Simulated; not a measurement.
# The potential across Hf₂CS₂ MXene bilayer

Hf₂CS₂ MXene bilayer between vacuum on both sides (PBE-D3(BJ), 18 × 18 k-points in the plane). The curve is the electrostatic potential energy of an electron, averaged over planes parallel to the surface; zero is the Fermi level.

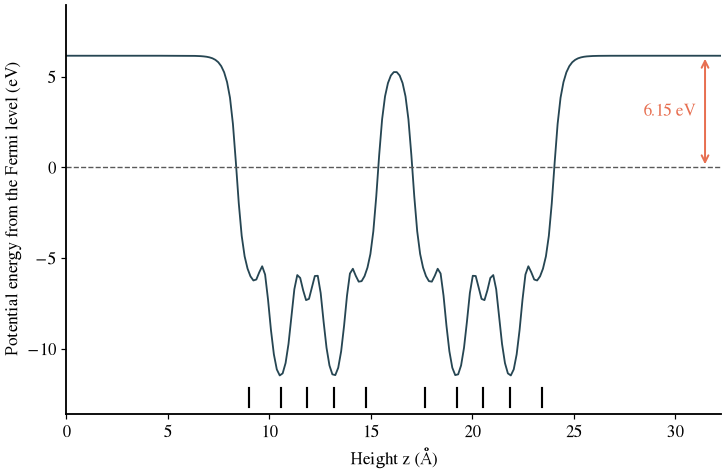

Away from the layers the potential is flat, and its height above the Fermi level is the work function: 6.15 eV on both faces. The ticks at the foot mark the ten atomic layers, 14.4 Å from the first to the last. Near the atoms the curve depends on how their cores are smoothed; only its flat parts count here. The sheet is a model: the run doesn't tell whether it can be made.

Unless a measurement is named, the values are calculated.

Run time: 42 s on 4 threads of Intel Xeon 6975P-C (Granite Rapids), shared host (SCF, bands and DOS, PBE-D3(BJ), Hf2CS2, 10 atoms, k-mesh 18×18×1, cutoff 420 eV).
